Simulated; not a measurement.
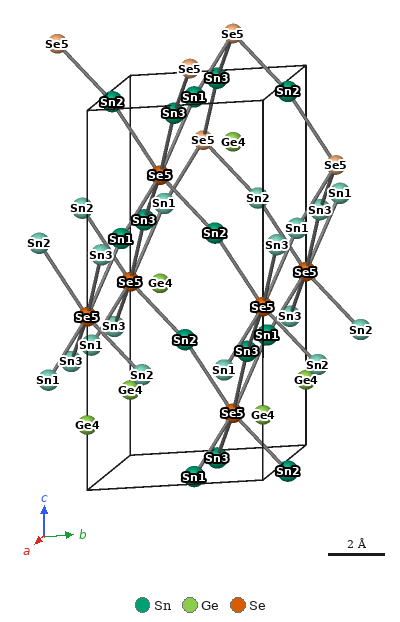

Fig. 1: The structure (ball-and-stick view of the cell 3 times as large as that of the calculation, set on its symmetry axes, seen slightly off an axis; neighbours outside the cell are drawn fainter; atoms are numbered from 1 in the order of the input).

## Single-point calculation of Sn$_{3}$GeSe

Sn$_{3}$GeSe (5 atoms in the cell), set up with DFT, PBE, plane waves, PAW.

The structure was made by a generator, so it may or may not be a known phase.

Input file:
```yaml
crystal:
  lattice:
    - [3.2749961975, 1.8908199362, 4.616774878]
    - [-3.2749961975, 1.8908199362, 4.616774878]
    - [0.0, -3.7816398724, 4.616774878]
  atoms:
    - { symbol: Sn, position: [0.4887128522, 0.955915286, 0.4887128522], spin: 1.0 }
    - { symbol: Sn, position: [0.4887128522, 0.4887128522, 0.955915286], spin: 3.0 }
    - { symbol: Sn, position: [0.955915286, 0.4887128522, 0.4887128522], spin: 3.0 }
    - { symbol: Ge, position: [0.1718251085, 0.1718251085, 0.1718251085], spin: 1.0 }
    - { symbol: Se, position: [0.4568639212, 0.4568639212, 0.4568639212], spin: 1.0 }
basis:
  ecutwfc: 420
kpoints:
  mp_grid: { grid: [6, 6, 6] }
hamiltonian:
  xc: pbe
scf:
  occupations: { method: gaussian, width: 0.1 }
  n_extra_bands: 2
output:
  forces: true
  eigenvalues: true
  stress: true
magnetization:
  spin_polarized: true
```

Hardware: 1 thread of Intel Xeon (Granite Rapids), 32 GiB of memory available, shared host.

Command:
```bash
dft run input.yaml --threads 1 --pin off --max-ram 2560MiB --backend cpu --events-out ev --progress --plain --runs-dir out
```

What the program printed:
```
Error: inconsistent input (scf.n_extra_bands): n_bands = 38 cannot host the net starting moment |Σ_I m_I| = 9.0000 μB: with N_el = 72 the majority spin channel must hold (N_el + |M|)/2 = 40.5000 electrons at no more than one per band — at least 41 bands (38 bands cap the reachable moment at 2·n_bands − N_el = 4.0000 μB); raise scf.n_extra_bands until at least 41 bands are solved (omitted, it auto-derives to 49) or lower the seeds (crystal.atoms[].spin / magnetization.per_species / magnetization.initial_magnetization)
```

What the run reported:

```tsv
quantity	value
outcome	refused by the program
space group (tolerance 0.01 Å)	R3m (160)
```

Diagnosis:

Settings chosen away from the usual ones: scf.n_extra_bands set to 2; magnetization set to {"spin_polarized": true}. The program refused the input: “inconsistent input (scf.n_extra_bands): n_bands = 38 cannot host the net starting moment |Σ_I m_I| = 9.0000 μB: with N_el = 72 the majority spin channel must hold (N_el + |M|)/2 = 40.5000 electrons at no more than one per band — at least 41 bands (38 bands cap the reachable moment at 2·n_bands − N_el = 4.0000 μB) …”

Timing: the run behind this (5 atoms in its input) lasted 0.07 s of wall time on one thread of Intel Xeon 6975P-C (Granite Rapids). The machine was shared with other jobs. The program was a development build.
